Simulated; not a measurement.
**CH3SSi: a changed input and its effect**

System: CH3SSi, charge −1.
Method of run 1: RKS PBE-D4/def2-TZVPPD.

The geometry comes from this level: PBE0-D4/def2-TZVPD. Text and figures count atoms from 1; the logs count them from 0 in places.

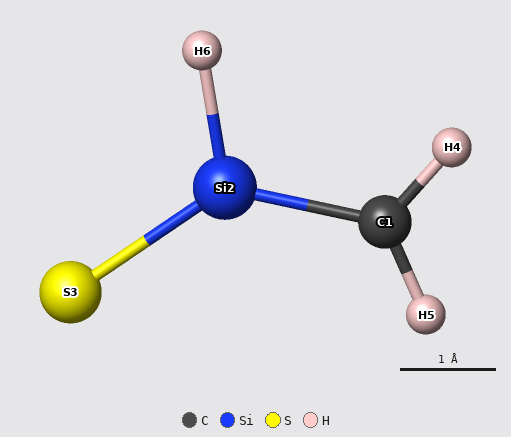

Fig. 1: The structure as given in the input (ball-and-stick view, seen at an oblique angle; atoms are numbered from 1 in the order of the input). Bond lengths as drawn: C–H 1.09 Å, C–Si 1.72 Å, H–Si 1.50 Å and S–Si 2.01 Å.

## The input, run 1
```yaml
crystal:
  periodic: [false, false, false]
  atoms:
    - {symbol: C, position_ang: [-0.594974, -0.019646, -0.787154]}
    - {symbol: Si, position_ang: [0.444021, 0.015590, 0.588926]}
    - {symbol: S, position_ang: [2.082415, -1.032810, 1.105767]}
    - {symbol: H, position_ang: [-1.439252, 0.664028, -0.839012]}
    - {symbol: H, position_ang: [-0.472301, -0.688929, -1.633039]}
    - {symbol: H, position_ang: [-0.019919, 1.061768, 1.564512]}
basis:
  gaussian: {orbitals: "def2-TZVPPD.json"}
total_charge: -1
hamiltonian: {xc: pbe, dispersion: d4}
```

Launched with:
```bash
dft run in.yaml --threads 2 --pin off --events-out ev --progress --plain --max-ram 4352MiB
```

Hardware: 2 threads of Arm Neoverse V2, 95 GiB of memory available, shared host.

## Output (run 1)
```
Functional definition: PBE
  parameter kappa = 0.804
  parameter beta = 0.06672455060314922
  exchange = pbe_x(kappa = kappa, mu = beta*pi^2/3)
  correlation = pbe_c(beta = beta)
974 factors; their error is unknown
mean field evaluation 1: about -19784.1258 eV, gradient 5.3e1 eV
mean field evaluation 2: about -19752.8761 eV, gradient 9.8e1 eV
mean field evaluation 4: about -19790.5182 eV, gradient 1.5e1 eV
mean field evaluation 8: about -19791.1834 eV, gradient 1.6e-1 eV
mean field evaluation 16: about -19791.1532 eV, gradient 1.8e-4 eV
mean field -19791.15318041 eV, -727.3114644545 hartree, gradient 3.0e-5 eV, S^2 0.000000; 0 other end points of the search recorded, 0 dependent functions left out
reference -19791.15323144 eV, -727.3114663300 hartree; 20, 20 occupied and 167, 167 virtual orbitals, 974 factors
Total energy: -19791.31099068 eV, -727.3172638751 hartree
```

The input of run 2 differs as follows (lines with − go, lines with + come):
```diff
-    - {symbol: C, position_ang: [-0.594974, -0.019646, -0.787154]}
-    - {symbol: Si, position_ang: [0.444021, 0.015590, 0.588926]}
-    - {symbol: S, position_ang: [2.082415, -1.032810, 1.105767]}
-    - {symbol: H, position_ang: [-1.439252, 0.664028, -0.839012]}
-    - {symbol: H, position_ang: [-0.472301, -0.688929, -1.633039]}
-    - {symbol: H, position_ang: [-0.019919, 1.061768, 1.564512]}
+    - {symbol: C, position_ang: [-0.596700, -0.017139, -0.785880]}
+    - {symbol: Si, position_ang: [0.445008, 0.014313, 0.588223]}
+    - {symbol: S, position_ang: [2.082940, -1.037823, 1.099002]}
+    - {symbol: H, position_ang: [-1.440562, 0.667104, -0.835878]}
+    - {symbol: H, position_ang: [-0.475742, -0.685723, -1.632559]}
+    - {symbol: H, position_ang: [-0.014942, 1.059268, 1.567090]}
```

What does this change do to the results?

The energy is the same within 0.01 kcal/mol.

## Output (run 2)
```
Functional definition: PBE
  parameter kappa = 0.804
  parameter beta = 0.06672455060314922
  exchange = pbe_x(kappa = kappa, mu = beta*pi^2/3)
  correlation = pbe_c(beta = beta)
974 factors; their error is unknown
mean field evaluation 1: about -19784.1253 eV, gradient 5.3e1 eV
mean field evaluation 2: about -19752.8750 eV, gradient 9.8e1 eV
mean field evaluation 4: about -19790.5182 eV, gradient 1.5e1 eV
mean field evaluation 8: about -19791.1834 eV, gradient 1.6e-1 eV
mean field evaluation 16: about -19791.1532 eV, gradient 1.8e-4 eV
mean field -19791.15317016 eV, -727.3114640780 hartree, gradient 3.0e-5 eV, S^2 0.000000; 0 other end points of the search recorded, 0 dependent functions left out
reference -19791.15322120 eV, -727.3114659536 hartree; 20, 20 occupied and 167, 167 virtual orbitals, 974 factors
Total energy: -19791.31098965 eV, -727.3172638372 hartree
```

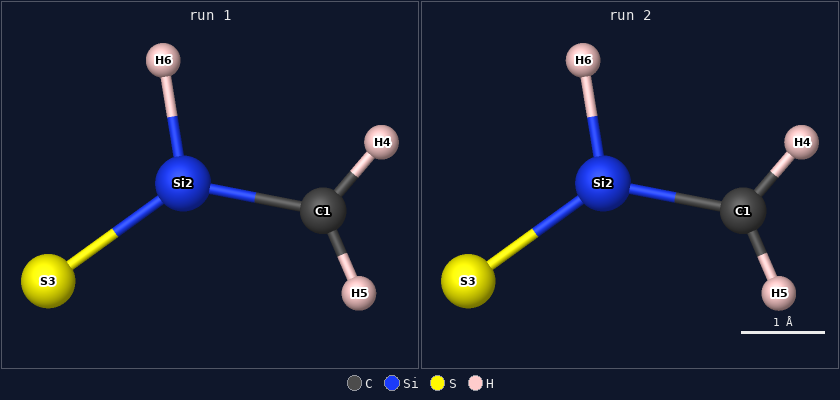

Fig. 2: The two input geometries at one scale (ball-and-stick view, seen on its broad side). The atoms keep their places after the best rigid fit (all moves are under 0.005 Å).

## The two runs side by side

| quantity | run 1 | run 2 |
| --- | --- | --- |
| outcome | converged | converged |
| total energy (hartree) | −727.317264 | −727.317264 |
| basis functions | 187 | 187 |
| wall time (shared host) | 1.9 s | 2 s |
